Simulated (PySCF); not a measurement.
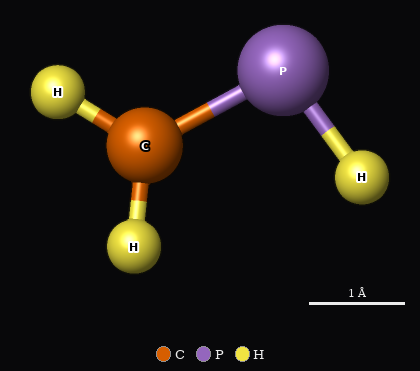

Fig. 1: The starting structure (ball-and-stick view, seen at a tilt).

**Run report: CH3P, geometry relaxation**

System: CH3P (phosphethene), SMILES C=P.
Method: B3LYP5/def2-SVP, RKS, sfX2C, IEF-PCM solvent acetonitrile (PySCF 2.14.0).

The geometry comes from this level: GFN2-xTB.

Input (input.py):
```python
# phosphethene
from pyscf import gto, dft, solvent
from pyscf.geomopt.geometric_solver import kernel as optimise
from rdkit import Chem

rd = Chem.MolFromMolFile('mol.sdf', removeHs=False, sanitize=False)
xyz = rd.GetConformer().GetPositions()
geom = [(a.GetSymbol(), tuple(x)) for a, x in zip(rd.GetAtoms(), xyz)]
for s, x in geom:
    print('%-2s %12.6f %12.6f %12.6f' % (s, *x))

molecule = gto.M(
    atom=geom,
    max_memory=1860,
    basis='def2-svp',
    verbose=3,
)

mf = dft.RKS(molecule)
mf.xc = 'b3lyp5'
mf = mf.x2c()
mf = mf.density_fit(auxbasis='cc-pvtz-jkfit')
mf = mf.PCM()
mf.with_solvent.method = 'IEF-PCM'
mf.with_solvent.eps = 35.688  # acetonitrile
converged, mol_eq = optimise(mf, maxsteps=100)
print('converged:', converged)
print(mol_eq.tostring())

mf.reset(mol_eq)
molecule = mol_eq
mf.kernel()
energy = mf.e_tot
print('E = %.10f Eh' % energy)
mf.analyze()
```

File mol.sdf:
```

     RDKit          3D

  5  4  0  0  0  0  0  0  0  0999 V2000
   -0.2155   -0.4928    0.0910 C   0  0  0  0  0  0  0  0  0  0  0  0
    0.7452    0.7767    0.5714 P   0  0  0  0  0  0  0  0  0  0  0  0
   -0.3195   -1.3555    0.7292 H   0  0  0  0  0  0  0  0  0  0  0  0
   -0.7609   -0.5268   -0.8368 H   0  0  0  0  0  0  0  0  0  0  0  0
    0.5505    1.5984   -0.5548 H   0  0  0  0  0  0  0  0  0  0  0  0
  2  1  2  0
  3  1  1  0
  4  1  1  0
  5  2  1  0
M  END
$$$$
```

Machine: 1 thread of Arm Neoverse V2, 24 GiB of memory available, shared host.

Run as:
```bash
OMP_NUM_THREADS=1 python input.py
```

Output:
```
C     -0.215500    -0.492800     0.091000
P      0.745200     0.776700     0.571400
H     -0.319500    -1.355500     0.729200
H     -0.760900    -0.526800    -0.836800
H      0.550500     1.598400    -0.554800

#|     Arguments passed to driver run_optimizer():      |#
customengine              <pyscf.geomopt.geometric_solver.PySCFEngine object>
maxiter                   100
----------------------------------------------------------
Custom engine selected.
Bonds will be generated from interatomic distances less than 1.20 times sum of covalent radii
15 internal coordinates being used (instead of 15 Cartesians)
Internal coordinate system (atoms numbered from 1):
Distance 1-2
Distance 1-3
Distance 1-4
Distance 2-5
Angle 2-1-4
Angle 3-1-4
Angle 1-2-5
Out-of-Plane 1-2-3-4
Dihedral 3-1-2-5
Dihedral 4-1-2-5
Translation-X 1-5
Translation-Y 1-5
Translation-Z 1-5
Rotation-A 1-5
Rotation-B 1-5
Rotation-C 1-5
<class 'geometric.internal.Distance'> : 4
<class 'geometric.internal.Angle'> : 3
<class 'geometric.internal.OutOfPlane'> : 1
<class 'geometric.internal.Dihedral'> : 2
<class 'geometric.internal.TranslationX'> : 1
<class 'geometric.internal.TranslationY'> : 1
<class 'geometric.internal.TranslationZ'> : 1
<class 'geometric.internal.RotationA'> : 1
<class 'geometric.internal.RotationB'> : 1
<class 'geometric.internal.RotationC'> : 1
> ===== Optimization Info: ====
> Job type: Energy minimization
> Maximum number of optimization cycles: 100
> Initial / maximum trust radius (Angstrom): 0.100 / 0.300
> Convergence Criteria:
> Will converge when all 5 criteria are reached:
>  |Delta-E| < 1.00e-06
>  RMS-Grad  < 3.00e-04
>  Max-Grad  < 4.50e-04
>  RMS-Disp  < 1.20e-03
>  Max-Disp  < 1.80e-03
> === End Optimization Info ===

Geometry optimization cycle 1
Cartesian coordinates (Angstrom)
 Atom        New coordinates             dX        dY        dZ
   C  -0.215500  -0.492800   0.091000    0.000000  0.000000  0.000000
   P   0.745200   0.776700   0.571400    0.000000  0.000000  0.000000
   H  -0.319500  -1.355500   0.729200    0.000000  0.000000  0.000000
   H  -0.760900  -0.526800  -0.836800    0.000000  0.000000  0.000000
   H   0.550500   1.598400  -0.554800    0.000000  0.000000  0.000000

WARN: Mole.unit (angstrom) is changed to Bohr

WARN: PCM is an experimental feature. It is still in testing.
Features and APIs may be changed in the future.

converged SCF energy = -381.75949642439
--------------- PCMDFsfX2C1eRKS_Scanner (+PCM) gradients ---------------
         x                y                z
0 C    -0.0038428538    -0.0050669359    -0.0018283996
1 P    -0.0051372847     0.0013533878    -0.0103171871
2 H     0.0011659704     0.0104327927    -0.0079352063
3 H     0.0069262139     0.0007748091     0.0114352726
4 H     0.0008639888    -0.0074974600     0.0086419327
----------------------------------------------
cycle 1: E = -381.759496424  dE = -381.759  norm(grad) = 0.0257411
Step    0 : Gradient = 1.151e-02/1.339e-02 (rms/max) Energy = -381.7594964244
Hessian Eigenvalues: 2.30000e-02 3.07216e-02 5.00000e-02 ... 3.62211e-01 3.63876e-01 4.07480e-01

Geometry optimization cycle 2
Cartesian coordinates (Angstrom)
 Atom        New coordinates             dX        dY        dZ
   C  -0.218519  -0.499393   0.090561   -0.003019 -0.006593 -0.000439
   P   0.748145   0.776983   0.575190    0.002945  0.000283  0.003790
   H  -0.318991  -1.372826   0.747226    0.000509 -0.017326  0.018026
   H  -0.776624  -0.540393  -0.852084   -0.015724 -0.013593 -0.015284
   H   0.567057   1.635809  -0.560704    0.016557  0.037409 -0.005904

WARN: PCM is an experimental feature. It is still in testing.
Features and APIs may be changed in the future.

converged SCF energy = -381.76033891487
--------------- PCMDFsfX2C1eRKS_Scanner (+PCM) gradients ---------------
         x                y                z
0 C    -0.0002143096    -0.0010718822     0.0005852339
1 P    -0.0001709583     0.0004632021    -0.0007636779
2 H     0.0000284607    -0.0002620785     0.0003730314
3 H    -0.0000265623     0.0004629720    -0.0004922101
4 H     0.0003592640     0.0004053123     0.0002933721
----------------------------------------------
cycle 2: E = -381.760338915  dE = -0.00084249  norm(grad) = 0.00184654
Step    1 : Displace = 2.480e-02/4.122e-02 (rms/max) Trust = 1.000e-01 (=) Grad = 8.258e-04/1.240e-03 (rms/max) E (change) = -381.7603389149 (-8.425e-04) Quality = 0.942
Hessian Eigenvalues: 2.30010e-02 3.07226e-02 4.99992e-02 ... 3.62948e-01 3.68769e-01 4.13173e-01

Geometry optimization cycle 3
Cartesian coordinates (Angstrom)
 Atom        New coordinates             dX        dY        dZ
   C  -0.217573  -0.496438   0.089753    0.000946  0.002955 -0.000808
   P   0.749788   0.776744   0.578983    0.001643 -0.000239  0.003792
   H  -0.317643  -1.370186   0.745408    0.001348  0.002640 -0.001819
   H  -0.775984  -0.538852  -0.852222    0.000640  0.001541 -0.000138
   H   0.563722   1.629041  -0.561513   -0.003335 -0.006769 -0.000809

WARN: PCM is an experimental feature. It is still in testing.
Features and APIs may be changed in the future.

converged SCF energy = -381.760346920458
--------------- PCMDFsfX2C1eRKS_Scanner (+PCM) gradients ---------------
         x                y                z
0 C    -0.0001697509    -0.0000440500    -0.0001985453
1 P     0.0001202381    -0.0001075100     0.0003642048
2 H     0.0002109196     0.0000967837     0.0002332338
3 H    -0.0000457219     0.0001836810    -0.0002392134
4 H    -0.0001389760    -0.0001308632    -0.0001646497
----------------------------------------------
cycle 3: E = -381.76034692  dE = -8.00559e-06  norm(grad) = 0.000702631
Step    2 : Displace = 4.463e-03/7.722e-03 (rms/max) Trust = 1.414e-01 (+) Grad = 3.142e-04/3.983e-04 (rms/max) E (change) = -381.7603469205 (-8.006e-06) Quality = 0.714
Hessian Eigenvalues: 2.30757e-02 3.07462e-02 4.99384e-02 ... 3.58640e-01 3.64607e-01 4.20248e-01

Geometry optimization cycle 4
Cartesian coordinates (Angstrom)
 Atom        New coordinates             dX        dY        dZ
   C  -0.216708  -0.496665   0.090694    0.000864 -0.000227  0.000941
   P   0.750312   0.777532   0.578015    0.000525  0.000788 -0.000968
   H  -0.319149  -1.371439   0.744361   -0.001506 -0.001253 -0.001047
   H  -0.775220  -0.539686  -0.850792    0.000764 -0.000834  0.001430
   H   0.564181   1.630663  -0.561638    0.000459  0.001622 -0.000125

WARN: PCM is an experimental feature. It is still in testing.
Features and APIs may be changed in the future.

converged SCF energy = -381.760348642277
--------------- PCMDFsfX2C1eRKS_Scanner (+PCM) gradients ---------------
         x                y                z
0 C    -0.0000313382    -0.0001255096     0.0000567771
1 P     0.0000291879     0.0000485857    -0.0000042009
2 H    -0.0000495923     0.0000161131    -0.0000679701
3 H     0.0000653221     0.0000637428     0.0000475761
4 H    -0.0000371883    -0.0000051610    -0.0000367499
----------------------------------------------
cycle 4: E = -381.760348642  dE = -1.72182e-06  norm(grad) = 0.000209479
Step    3 : Displace = 1.695e-03/2.446e-03 (rms/max) Trust = 1.414e-01 (=) Grad = 9.368e-05/1.413e-04 (rms/max) E (change) = -381.7603486423 (-1.722e-06) Quality = 0.841
Hessian Eigenvalues: 2.32195e-02 3.07701e-02 4.96305e-02 ... 3.63256e-01 3.71631e-01 4.27657e-01

Geometry optimization cycle 5
Cartesian coordinates (Angstrom)
 Atom        New coordinates             dX        dY        dZ
   C  -0.216862  -0.496669   0.090190   -0.000153 -0.000004 -0.000503
   P   0.750173   0.777345   0.577925   -0.000140 -0.000186 -0.000090
   H  -0.318141  -1.370922   0.744825    0.001009  0.000517  0.000464
   H  -0.775870  -0.540772  -0.851030   -0.000650 -0.001086 -0.000238
   H   0.565337   1.631535  -0.561032    0.001157  0.000873  0.000606

WARN: PCM is an experimental feature. It is still in testing.
Features and APIs may be changed in the future.

converged SCF energy = -381.760348951398
--------------- PCMDFsfX2C1eRKS_Scanner (+PCM) gradients ---------------
         x                y                z
0 C    -0.0000689618    -0.0001092804    -0.0000048792
1 P     0.0000009302     0.0000471716    -0.0000251795
2 H     0.0000094052     0.0000248651    -0.0000037100
3 H     0.0000213628     0.0000314977     0.0000135820
4 H     0.0000137316     0.0000036202     0.0000154344
----------------------------------------------
cycle 5: E = -381.760348951  dE = -3.09122e-07  norm(grad) = 0.000149583
```

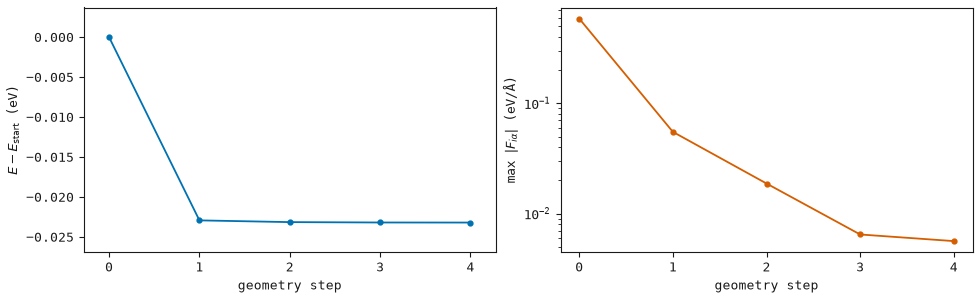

Fig. 2: Progress of the relaxation, step by step (steps are counted from 0).

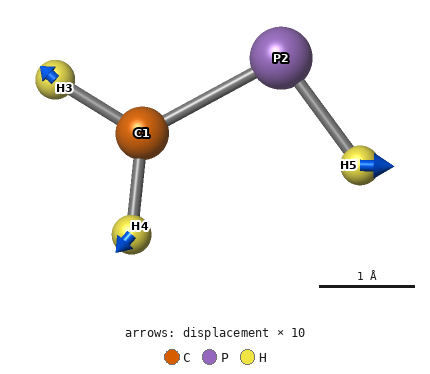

Fig. 3: The starting structure with the displacements as blue arrows, magnified 10 times (ball-and-stick view, seen on its broad side). The two geometries are laid on each other by the best rigid fit. Over 4 geometry steps the energy falls by 0.023 eV. The largest force component goes from 0.59 to 0.0056 eV/Å. H5 moves most after the best rigid fit: 0.036 Å. Largest moves by element: H 0.036 Å, P 0.008 Å, C 0.005 Å. Distances before and after: P2–H5 1.408 → 1.436 Å, C1–H3 1.078 → 1.097 Å, C1–P2 1.663 → 1.672 Å. (Atoms are counted from 1 in the order of the input.)

```
Step    4 : Displace = 1.062e-03/1.437e-03 (rms/max) Trust = 2.000e-01 (+) Grad = 6.690e-05/1.293e-04 (rms/max) E (change) = -381.7603489514 (-3.091e-07) Quality = 1.083
Hessian Eigenvalues: 2.32195e-02 3.07701e-02 4.96305e-02 ... 3.63256e-01 3.71631e-01 4.27657e-01
Converged! =D

converged: True
C          -0.21686183       -0.49666915        0.09019048
P           0.75017255        0.77734531        0.57792479
H          -0.31814060       -1.37092187        0.74482478
H          -0.77587001       -0.54077182       -0.85103016
H           0.56533734        1.63153547       -0.56103199

WARN: PCM is an experimental feature. It is still in testing.
Features and APIs may be changed in the future.

converged SCF energy = -381.76034895142
E = -381.7603489514 Eh
**** MO energy ****
MO #1   energy= -77.2884074654194  occ= 2
MO #2   energy= -10.2073743050206  occ= 2
MO #3   energy= -6.58786599814803  occ= 2
MO #4   energy= -4.71939230493845  occ= 2
MO #5   energy= -4.71857353907209  occ= 2
MO #6   energy= -4.71470172319716  occ= 2
MO #7   energy= -0.715094915958939 occ= 2
MO #8   energy= -0.549340237799257 occ= 2
MO #9   energy= -0.436793316272836 occ= 2
MO #10  energy= -0.369889298813743 occ= 2
MO #11  energy= -0.276149466878853 occ= 2
MO #12  energy= -0.267143336856979 occ= 2
MO #13  energy= -0.0589164224068983 occ= 0
MO #14  energy= 0.0450744196580297 occ= 0
MO #15  energy= 0.102054215007259  occ= 0
MO #16  energy= 0.147185096502169  occ= 0
MO #17  energy= 0.154835488803769  occ= 0
MO #18  energy= 0.278212856514991  occ= 0
MO #19  energy= 0.37327287058317   occ= 0
MO #20  energy= 0.419324792337371  occ= 0
MO #21  energy= 0.457348022439246  occ= 0
MO #22  energy= 0.508752247302235  occ= 0
MO #23  energy= 0.516934623929294  occ= 0
MO #24  energy= 0.546585934751785  occ= 0
MO #25  energy= 0.557415185200532  occ= 0
MO #26  energy= 0.632453483646575  occ= 0
MO #27  energy= 0.640470417238351  occ= 0
MO #28  energy= 0.663554336653672  occ= 0
MO #29  energy= 0.68297517256163   occ= 0
MO #30  energy= 0.687931414786724  occ= 0
MO #31  energy= 0.83783432997032   occ= 0
MO #32  energy= 0.904937261501283  occ= 0
MO #33  energy= 1.04151864024289   occ= 0
MO #34  energy= 1.20691299145249   occ= 0
MO #35  energy= 1.52475727917083   occ= 0
MO #36  energy= 1.53646681448873   occ= 0
MO #37  energy= 1.57637716729759   occ= 0
MO #38  energy= 1.63071170218833   occ= 0
MO #39  energy= 1.68151943608777   occ= 0
MO #40  energy= 1.97247555860767   occ= 0
MO #41  energy= 1.99199276808585   occ= 0
MO #42  energy= 2.07197219570074   occ= 0
MO #43  energy= 2.14423193033583   occ= 0
MO #44  energy= 2.19782320927316   occ= 0
MO #45  energy= 2.43911905063282   occ= 0
MO #46  energy= 2.79953892174076   occ= 0
MO #47  energy= 2.8799115630062    occ= 0
 ** Mulliken atomic charges  **
charge of    0C =     -0.36630
charge of    1P =      0.12229
charge of    2H =      0.12727
charge of    3H =      0.12740
charge of    4H =     -0.01066
Dipole moment(X, Y, Z, Debye): -0.73353, -0.45570, -0.85599
```

Trajectory as extended XYZ (Å, eV, eV/Å), 5 frames, from step=0 to step=4:
```
5
Properties=species:S:1:pos:R:3:forces:R:3 step=0 energy=-10388.20511
C    -0.2155   -0.4928    0.0910    0.1976   0.2606   0.0940
P     0.7452    0.7767    0.5714    0.2642  -0.0696   0.5305
H    -0.3195   -1.3555    0.7292   -0.0600  -0.5365   0.4080
H    -0.7609   -0.5268   -0.8368   -0.3562  -0.0398  -0.5880
H     0.5505    1.5984   -0.5548   -0.0444   0.3855  -0.4444
5
Properties=species:S:1:pos:R:3:forces:R:3 step=1 energy=-10388.22804
C    -0.2185   -0.4994    0.0906    0.0110   0.0551  -0.0301
P     0.7481    0.7770    0.5752    0.0088  -0.0238   0.0393
H    -0.3190   -1.3728    0.7472   -0.0015   0.0135  -0.0192
H    -0.7766   -0.5404   -0.8521    0.0014  -0.0238   0.0253
H     0.5671    1.6358   -0.5607   -0.0185  -0.0208  -0.0151
5
Properties=species:S:1:pos:R:3:forces:R:3 step=2 energy=-10388.22825
C    -0.2176   -0.4964    0.0898    0.0087   0.0023   0.0102
P     0.7498    0.7767    0.5790   -0.0062   0.0055  -0.0187
H    -0.3176   -1.3702    0.7454   -0.0108  -0.0050  -0.0120
H    -0.7760   -0.5389   -0.8522    0.0024  -0.0094   0.0123
H     0.5637    1.6290   -0.5615    0.0071   0.0067   0.0085
5
Properties=species:S:1:pos:R:3:forces:R:3 step=3 energy=-10388.22830
C    -0.2167   -0.4967    0.0907    0.0016   0.0065  -0.0029
P     0.7503    0.7775    0.5780   -0.0015  -0.0025   0.0002
H    -0.3191   -1.3714    0.7444    0.0026  -0.0008   0.0035
H    -0.7752   -0.5397   -0.8508   -0.0034  -0.0033  -0.0024
H     0.5642    1.6307   -0.5616    0.0019   0.0003   0.0019
5
Properties=species:S:1:pos:R:3:forces:R:3 step=4 energy=-10388.22831
C    -0.2169   -0.4967    0.0902    0.0035   0.0056   0.0003
P     0.7502    0.7773    0.5779    0.0000  -0.0024   0.0013
H    -0.3181   -1.3709    0.7448   -0.0005  -0.0013   0.0002
H    -0.7759   -0.5408   -0.8510   -0.0011  -0.0016  -0.0007
H     0.5653    1.6315   -0.5610   -0.0007  -0.0002  -0.0008
```

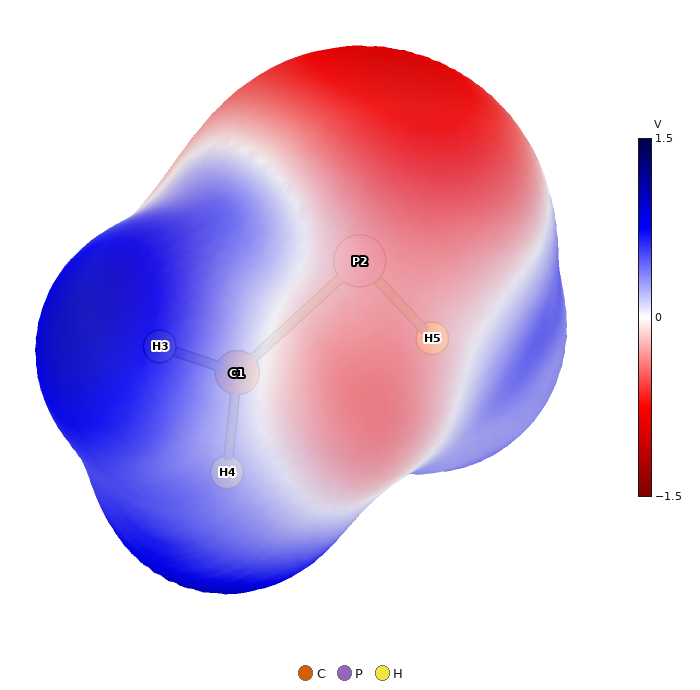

Fig. 4: The electrostatic potential painted on the density surface at 0.002 e/bohr³, seen at a tilt; red is negative and blue positive. Its dipole moment is 1.22 D.

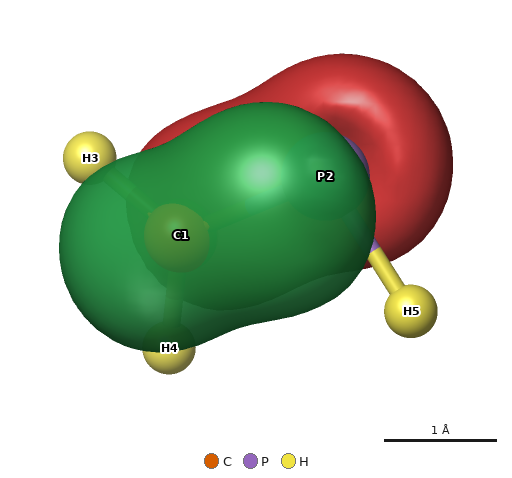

Fig. 5: The HOMO at ±0.15 Å⁻³ᐟ² (green and red are the two phases), seen at a tilt. Its energy is −7.27 eV.

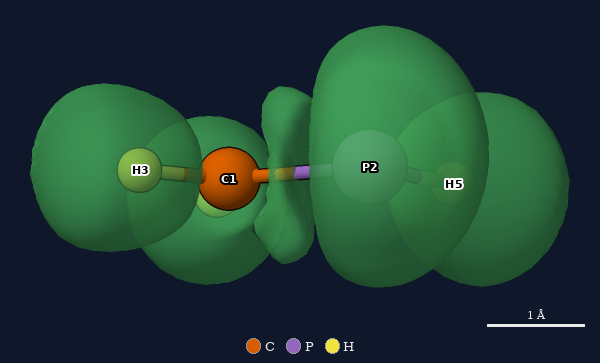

Fig. 6: Isosurface of the electron localisation function at 0.85 (green), seen from the side. Core shells and regions of very low density are left out. Along the contacts the grid gives the following. C–P (1.67 Å): the ELF peaks at about 0.90 between the atoms (a shared electron pair).

Results in brief:

```csv
quantity,value
outcome,converged
total energy,−381.760349 hartree
solvation energy,−0.002137 hartree
basis functions,47
HOMO,−7.27 eV
LUMO,−1.60 eV
dipole moment,1.22 D
wall time,40 s
peak memory,0.55 GiB
```
